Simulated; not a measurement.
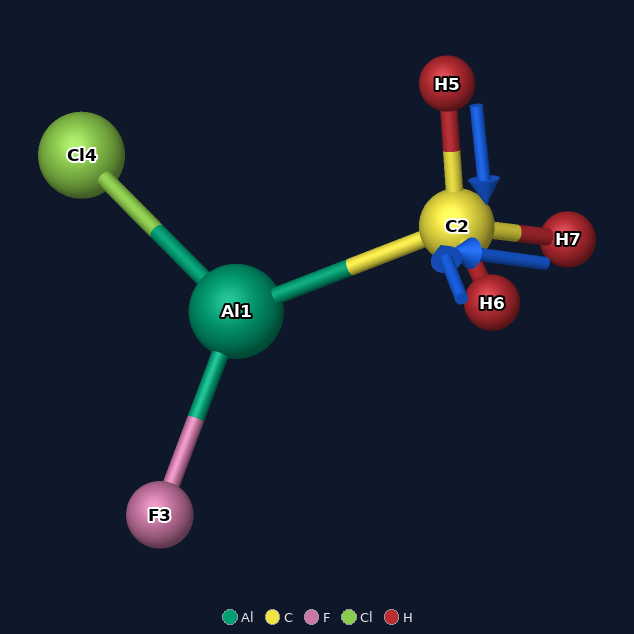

The arrows show one normal mode. Harmonic vibrations computed with RKS PBE0-D4/def2-TZVP at a stationary point of the same level.

### Describe the motion.

Mostly in-phase stretching of 3 C–H bonds.

### Estimate its harmonic wavenumber.

3050 cm⁻¹; it is mode 13 of 15 counted from the lowest.

Run time: a run of the PBE0-D4/def2-TZVP vibrational analysis behind this (7 atoms in its input) took 23 s of wall time on 8 threads of Arm Neoverse V2. The host was shared, and the program was a development build.
